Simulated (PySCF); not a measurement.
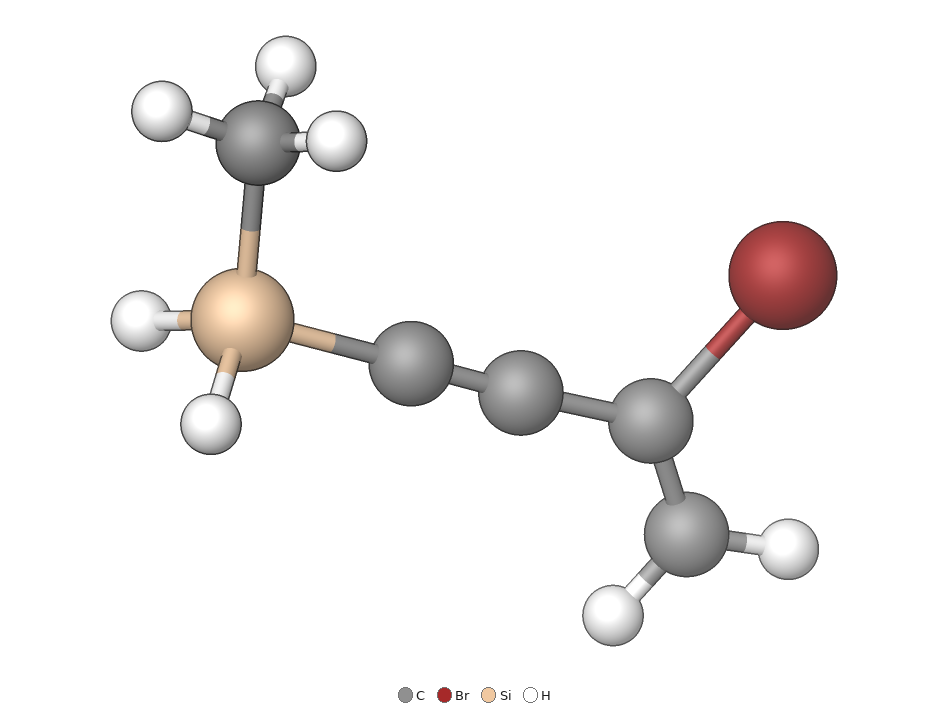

Computed geometry: GFN2-xTB optimisation. No frequency run is at hand to confirm it as a minimum. Method: CAM-B3LYP/def2-SVPD, gas phase (PySCF 2.14.0). Excitations: vertical, linear response.

**Give the brightest of the 8 lowest singlets at this level.**

5.24 eV.

**What is the dipole moment?**

1.15 D.

**Give the HOMO–LUMO gap at this level.**

8.05 eV.

**Give the mean static polarisability at this level.**

113.9 bohr³.

The geometry is semi-empirical. Around Br, Si such bond lengths and angles can be off by a tenth of an ångström or more and by several degrees, and values that hang on the shape move with them.

Timing: the TDDFT CAM-B3LYP/def2-SVPD run behind this (14 atoms in its input) took 2.1 min (wall time) on one thread of Intel Xeon at 2.5 GHz, with a peak memory of 1 GiB. The host was shared with other jobs, which can slow a run.
